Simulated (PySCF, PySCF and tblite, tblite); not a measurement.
# C₃H₉N: conformers and averaged spectra

Which conformers does C₃H₉N (`CC(C)N`) populate, and what do their averaged NMR parameters look like?

Programs: PySCF 2.14.0 with density-fitted response routines of our own, and tblite 0.8.0. All values are computed, except where a source is named. Atoms count from 0 throughout.

## (1) The molecule as given

13 atoms, charge 0, multiplicity 1; geometry from: MMFF94s geometry.

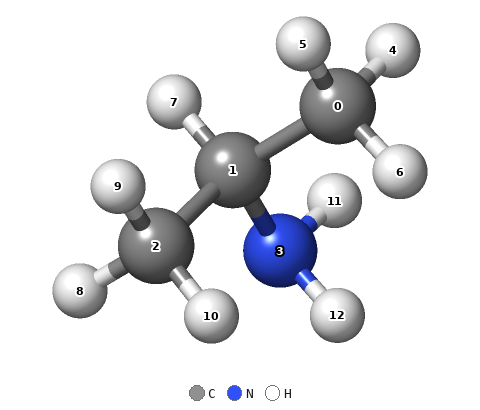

The starting geometry (carbon grey, nitrogen blue, hydrogen white), atoms numbered.

## (2) GFN2-xTB relaxation, conformer 1

The job: settings as JSON, then the geometry in Å.

```
{"job": {"xc": "GFN2-xTB", "basis": "xTB", "kind": "relax"}, "charge": 0, "multiplicity": 1}
C     -0.947700    -0.658200     0.296100
C     -0.105900     0.004800    -0.793200
C      1.389200    -0.292700    -0.557200
N     -0.318900     1.453800    -0.802300
H     -2.022300    -0.464000     0.133400
H     -0.816800    -1.741800     0.294600
H     -0.700200    -0.279100     1.291400
H     -0.388200    -0.395100    -1.756200
H      1.996900     0.167400    -1.343500
H      1.565500    -1.368800    -0.577000
H      1.722600     0.092100     0.404700
H     -1.315400     1.639300    -0.908700
H     -0.063100     1.842900     0.119400
```

The run is started by

```sh
$ OMP_NUM_THREADS=1 python ens_run.py task.json out
```

One launch serves the whole session.

The log of the run:

```text
step      E/eV     max force
  0    -378.80786    1.121
  1    -378.83095    0.225
  2    -378.83400    0.212
  3    -378.83838    0.120
  4    -378.84058    0.114
  5    -378.84228    0.110
  6    -378.84352    0.126
  7    -378.84475    0.090
  8    -378.84563    0.077
  9    -378.84636    0.072
 10    -378.84707    0.089
 11    -378.84782    0.083
 12    -378.84848    0.072
 13    -378.84896    0.053
 14    -378.84926    0.037
 15    -378.84926    0.037
 16    -378.84937    0.025
 17    -378.84952    0.019
 18    -378.84955    0.016
 19    -378.84960    0.015
 20    -378.84962    0.017
 21    -378.84965    0.015
 22    -378.84967    0.013
 23    -378.84970    0.015
 24    -378.84973    0.017
 25    -378.84977    0.015
 26    -378.84980    0.015
 27    -378.84984    0.017
 28    -378.84990    0.020
 29    -378.84997    0.022
 30    -378.85004    0.023
 31    -378.85009    0.015
 32    -378.85012    0.013
 33    -378.85014    0.012
 34    -378.85015    0.010
 35    -378.85016    0.012
 36    -378.85017    0.014
 37    -378.85019    0.013
 38    -378.85020    0.011
 39    -378.85021    0.010
 40    -378.85022    0.011
 41    -378.85024    0.012
 42    -378.85025    0.012
 43    -378.85026    0.009
 44    -378.85027    0.005
 45    -378.85027    0.004
```

Relaxing gained 0.042 eV and moved the atoms by 0.05 Å on average (rms).

**GFN2-xTB relaxation, conformer 2**

The job: settings as JSON, then the geometry in Å.

```
{"job": {"xc": "GFN2-xTB", "basis": "xTB", "kind": "relax"}, "charge": 0, "multiplicity": 1}
C      1.365500    -0.165900     0.274600
C     -0.159100     0.044800     0.303100
C     -0.842400    -0.847100    -0.712800
N     -0.467100     1.450300     0.037100
H      1.610000    -1.209100     0.494000
H      1.768900     0.091800    -0.708000
H      1.856900     0.461300     1.023600
H     -0.516700    -0.214200     1.316200
H     -1.933600    -0.714100    -0.675300
H     -0.643600    -1.901900    -0.519500
H     -0.523000    -0.616100    -1.736900
H     -1.476100     1.587300     0.117200
H     -0.044100     2.033400     0.769100
```

The log of the run:

```text
step      E/eV     max force
  0    -378.76679    0.768
  1    -378.78170    0.264
  2    -378.78499    0.232
  3    -378.79141    0.220
  4    -378.79570    0.204
  5    -378.79889    0.135
  6    -378.80025    0.081
  7    -378.80109    0.074
  8    -378.80170    0.075
  9    -378.80224    0.067
 10    -378.80273    0.056
 11    -378.80317    0.054
 12    -378.80353    0.053
 13    -378.80379    0.041
 14    -378.80395    0.026
 15    -378.80395    0.026
 16    -378.80400    0.020
 17    -378.80407    0.014
 18    -378.80408    0.013
 19    -378.80412    0.014
 20    -378.80414    0.014
 21    -378.80416    0.013
 22    -378.80419    0.013
 23    -378.80422    0.016
 24    -378.80426    0.021
 25    -378.80432    0.020
 26    -378.80437    0.019
 27    -378.80444    0.025
 28    -378.80452    0.025
 29    -378.80459    0.021
 30    -378.80465    0.018
 31    -378.80468    0.015
 32    -378.80470    0.009
 33    -378.80471    0.009
 34    -378.80472    0.007
 35    -378.80472    0.007
 36    -378.80473    0.005
 37    -378.80473    0.004
```

Relaxing gained 0.038 eV and moved the atoms by 0.05 Å on average (rms).

## (3) DFT optimisation, conformer 1: PBE0-D3(BJ)/def2-SVP

The job: settings as JSON, then the geometry in Å.

```
{"job": {"kind": "geom", "xc": "PBE0", "basis": "def2-SVP", "d3": "d3bj", "grid": 1, "maxiter": 40}, "charge": 0, "multiplicity": 1}
C     -0.958330    -0.683210     0.316980
C     -0.111582     0.002416    -0.763837
C      1.371313    -0.287743    -0.549582
N     -0.299318     1.445058    -0.817618
H     -2.016803    -0.479168     0.161347
H     -0.809510    -1.759770     0.292181
H     -0.677386    -0.317941     1.304161
H     -0.410819    -0.386359    -1.745284
H      1.958582     0.226445    -1.304941
H      1.564617    -1.355085    -0.615515
H      1.686196     0.063851     0.431073
H     -1.276127     1.669596    -0.974203
H     -0.025220     1.862399     0.066653
```

The log of the run:

```text
step   0  E = -174.15487322  max force = 0.013369
step   1  E = -174.15599233  max force = 0.002346
step   2  E = -174.15600746  max force = 0.000387
step   3  E = -174.15600842  max force = 0.000097
optimisation converged
```

Wall time 11 s (1 thread of Arm Neoverse V1, shared host); peak memory 0.42 GiB.

Relaxing gained 0.031 eV and moved the atoms by 0.02 Å on average (rms).

## (4) DFT optimisation, conformer 2: PBE0-D3(BJ)/def2-SVP

The job: settings as JSON, then the geometry in Å.

```
{"job": {"kind": "geom", "xc": "PBE0", "basis": "def2-SVP", "d3": "d3bj", "grid": 1, "maxiter": 40}, "charge": 0, "multiplicity": 1}
C      1.353193    -0.164891     0.285435
C     -0.160042     0.030834     0.333523
C     -0.854579    -0.847819    -0.703770
N     -0.454962     1.425359     0.029394
H      1.608141    -1.206699     0.461099
H      1.727034     0.134416    -0.689972
H      1.841064     0.444133     1.043755
H     -0.519429    -0.264624     1.339593
H     -1.934204    -0.724796    -0.646823
H     -0.615863    -1.894871    -0.536831
H     -0.526895    -0.561739    -1.699510
H     -1.454696     1.592814     0.060575
H     -0.013151     2.038369     0.705803
```

The log of the run:

```text
step   0  E = -174.15503799  max force = 0.014467
step   1  E = -174.15608977  max force = 0.002609
step   2  E = -174.15610719  max force = 0.000373
step   3  E = -174.15610827  max force = 0.000163
optimisation converged
```

Wall time 11 s (1 thread of Arm Neoverse V1, shared host); peak memory 0.42 GiB.

The energy fell by 0.029 eV, and the atoms moved 0.03 Å (root mean square).

## (5) Shieldings, conformer 1: PBE0/pcSseg-1 in chloroform

The job: settings as JSON, then the geometry in Å.

```
{"job": {"xc": "PBE0", "basis": "pcSseg-1", "solvent": "chloroform", "kind": "nmr", "pop": true}, "charge": 0, "multiplicity": 1}
C     -1.041627    -0.712782     0.408125
C     -0.192071    -0.002775    -0.645352
C      1.288524    -0.296240    -0.455215
N     -0.388100     1.438650    -0.692613
H     -2.113794    -0.510079     0.254759
H     -0.900411    -1.805380     0.383961
H     -0.774900    -0.362496     1.419998
H     -0.486193    -0.393855    -1.636888
H      1.882651     0.214710    -1.226176
H      1.495924    -1.375726    -0.503389
H      1.631515     0.064021     0.530140
H     -1.375238     1.655106    -0.820470
H     -0.127182     1.847121     0.205402
```

The log of the run:

```text
coarse grid: 9904 points
cycle   1  E = -174.1922396276  dE =  1.476e-01  |g| = 4.142e-01  |ddm| = 2.851e+00
cycle   2  E = -174.1835047769  dE =  8.735e-03  |g| = 4.699e-01  |ddm| = 7.247e-01
cycle   3  E = -174.2352629125  dE = -5.176e-02  |g| = 3.342e-02  |ddm| = 3.799e-01
cycle   4  E = -174.2354277496  dE = -1.648e-04  |g| = 1.685e-02  |ddm| = 3.297e-02
cycle   5  E = -174.2354880604  dE = -6.031e-05  |g| = 3.422e-03  |ddm| = 1.387e-02
cycle   6  E = -174.2354905872  dE = -2.527e-06  |g| = 6.470e-04  |ddm| = 3.073e-03
final grid: 92968 points
cycle   7  E = -174.2573489342  dE = -2.529e-05  |g| = 7.933e-03  |ddm| = 2.186e-02
cycle   8  E = -174.2573432213  dE =  5.713e-06  |g| = 9.391e-03  |ddm| = 1.418e-02
cycle   9  E = -174.2573647503  dE = -2.153e-05  |g| = 3.376e-04  |ddm| = 7.509e-03
cycle  10  E = -174.2573647689  dE = -1.856e-08  |g| = 1.719e-04  |ddm| = 3.514e-04
cycle  11  E = -174.2573647753  dE = -6.459e-09  |g| = 2.730e-05  |ddm| = 1.365e-04
cycle  12  E = -174.2573647755  dE = -1.352e-10  |g| = 1.104e-05  |ddm| = 2.793e-05
converged SCF energy = -174.2573647755

GIAO shielding tensors (ppm)
atom      isotropic    diamagn.    paramagn.     s11        s22        s33       span
  0 C      154.348     248.916     -94.568    135.273    142.760    185.011     49.738
  1 C      139.362     242.799    -103.436    123.286    136.968    157.834     34.548
  2 C      158.813     247.480     -88.668    141.320    149.150    185.969     44.649
  3 N      209.082     317.145    -108.063    175.393    207.037    244.817     69.425
  4 H       30.114      30.333      -0.219     26.621     27.765     35.955      9.334
  5 H       30.054      30.238      -0.184     25.843     27.740     36.579     10.736
  6 H       30.556      30.920      -0.365     28.025     28.802     34.840      6.814
  7 H       28.569      30.488      -1.918     25.495     26.689     33.524      8.029
  8 H       29.940      29.146       0.795     26.143     27.382     36.297     10.154
  9 H       30.182      29.780       0.402     26.160     27.902     36.482     10.322
 10 H       30.532      30.457       0.075     27.689     28.856     35.050      7.361
 11 H       30.578      31.621      -1.042     24.079     27.353     40.302     16.223
 12 H       31.163      32.540      -1.377     25.676     29.144     38.670     12.994
```

Wall time 7.3 s (1 thread of Arm Neoverse V1, shared host); peak memory 0.61 GiB.

This run: HOMO -6.83 eV, LUMO 1.51 eV; dipole 1.58 D.

## (6) Shieldings, conformer 2: PBE0/pcSseg-1 in chloroform

The job: settings as JSON, then the geometry in Å.

```
{"job": {"xc": "PBE0", "basis": "pcSseg-1", "solvent": "chloroform", "kind": "nmr", "pop": false}, "charge": 0, "multiplicity": 1}
C      1.298068    -0.189422     0.222434
C     -0.212460    -0.018011     0.271954
C     -0.905196    -0.888048    -0.765731
N     -0.539461     1.376175     0.015397
H      1.587501    -1.235007     0.406796
H      1.680981     0.115563    -0.763991
H      1.794282     0.433679     0.984110
H     -0.553348    -0.361446     1.275148
H     -1.999611    -0.766712    -0.719822
H     -0.680772    -1.953670    -0.607410
H     -0.576981    -0.603370    -1.777608
H     -1.544958     1.522182     0.084496
H     -0.114879     1.974499     0.721734
```

The log of the run:

```text
coarse grid: 9904 points
cycle   1  E = -174.1918937346  dE =  1.568e-01  |g| = 4.179e-01  |ddm| = 2.865e+00
cycle   2  E = -174.1800717519  dE =  1.182e-02  |g| = 4.863e-01  |ddm| = 7.262e-01
cycle   3  E = -174.2355701748  dE = -5.550e-02  |g| = 3.215e-02  |ddm| = 3.950e-01
cycle   4  E = -174.2357110716  dE = -1.409e-04  |g| = 1.797e-02  |ddm| = 3.303e-02
cycle   5  E = -174.2357808120  dE = -6.974e-05  |g| = 2.569e-03  |ddm| = 1.482e-02
cycle   6  E = -174.2357821780  dE = -1.366e-06  |g| = 6.639e-04  |ddm| = 2.247e-03
final grid: 92968 points
cycle   7  E = -174.2573488106  dE = -2.570e-05  |g| = 8.092e-03  |ddm| = 2.274e-02
cycle   8  E = -174.2573423391  dE =  6.472e-06  |g| = 9.686e-03  |ddm| = 1.436e-02
cycle   9  E = -174.2573653600  dE = -2.302e-05  |g| = 3.620e-04  |ddm| = 7.697e-03
cycle  10  E = -174.2573653823  dE = -2.237e-08  |g| = 1.731e-04  |ddm| = 3.866e-04
cycle  11  E = -174.2573653887  dE = -6.408e-09  |g| = 2.939e-05  |ddm| = 1.418e-04
cycle  12  E = -174.2573653889  dE = -1.679e-10  |g| = 1.072e-05  |ddm| = 3.417e-05
converged SCF energy = -174.2573653889

GIAO shielding tensors (ppm)
atom      isotropic    diamagn.    paramagn.     s11        s22        s33       span
  0 C      158.234     247.712     -89.478    142.511    146.461    185.729     43.218
  1 C      140.233     242.356    -102.123    129.527    133.763    157.408     27.881
  2 C      158.226     247.539     -89.314    142.491    146.475    185.712     43.221
  3 N      211.163     315.571    -104.409    168.004    219.071    246.413     78.410
  4 H       30.267      29.896       0.371     26.183     28.086     36.531     10.348
  5 H       30.443      29.916       0.528     27.556     28.570     35.204      7.648
  6 H       30.154      29.975       0.179     26.144     27.859     36.458     10.314
  7 H       28.168      31.092      -2.924     24.482     26.347     33.675      9.193
  8 H       30.156      29.752       0.404     26.144     27.866     36.456     10.311
  9 H       30.268      29.734       0.533     26.187     28.080     36.536     10.349
 10 H       30.443      29.773       0.670     27.550     28.576     35.204      7.654
 11 H       30.637      31.506      -0.869     23.633     27.936     40.343     16.710
 12 H       30.638      31.601      -0.962     23.632     27.949     40.335     16.703
```

Run time: 6.1 s. Hardware: 1 thread of Arm Neoverse V1, shared host; peak memory 0.61 GiB.

This run: HOMO -6.81 eV, LUMO 1.48 eV; dipole 1.64 D.

[end of part 1 of 3]
